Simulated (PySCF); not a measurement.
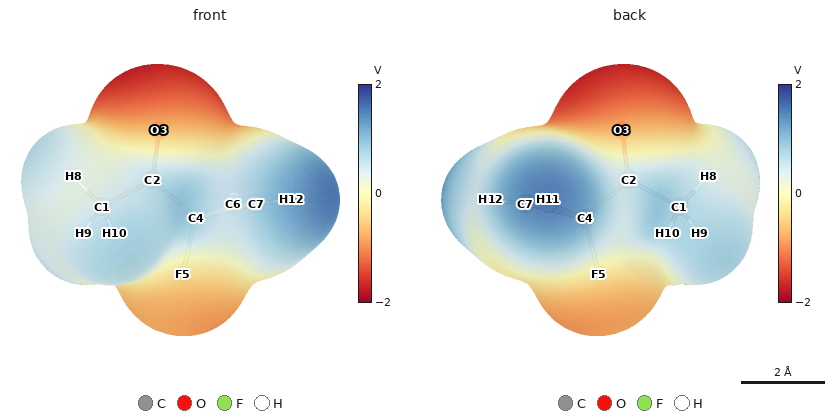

The picture shows: C5H5FO (SMILES CC(=O)C1(F)C=C1). The electrostatic potential painted on the density surface at 0.002 e/bohr³, seen from the front and from behind; the colour scale runs from red (negative) to blue (positive).

Geometry: GFN2-xTB.

Theory: PBE0/pcSseg-1, SCF density, gas phase, non-relativistic (PySCF 2.14.0).

```xyz
12

C     1.6728   -0.2284   -0.8768
C     0.6368   -0.4736    0.1815
O     0.7757   -1.2388    1.1067
C    -0.6258    0.3012    0.0369
F    -0.6466    1.1412   -1.0702
C    -1.9458   -0.2314    0.5024
C    -1.4402    0.7263    1.2195
H     2.5538   -0.8331   -0.6837
H     1.2578   -0.4701   -1.8533
H     1.9364    0.8273   -0.8877
H    -2.7062   -0.9338    0.2709
H    -1.4677    1.4126    2.0278
```

> Describe the electrostatic potential map.

The most negative region (about −1.7 V) lies over O3, the most positive (about +1.6 V) over H11 and H12. O3 is a likely acceptor of a hydrogen bond.

The PBE0/pcSseg-1 NMR shielding run behind this (12 atoms in its input) took 19 s of wall time on one thread of Arm Neoverse V1, with a peak memory of 0.69 GiB. The host was shared with other jobs, which can slow a run.
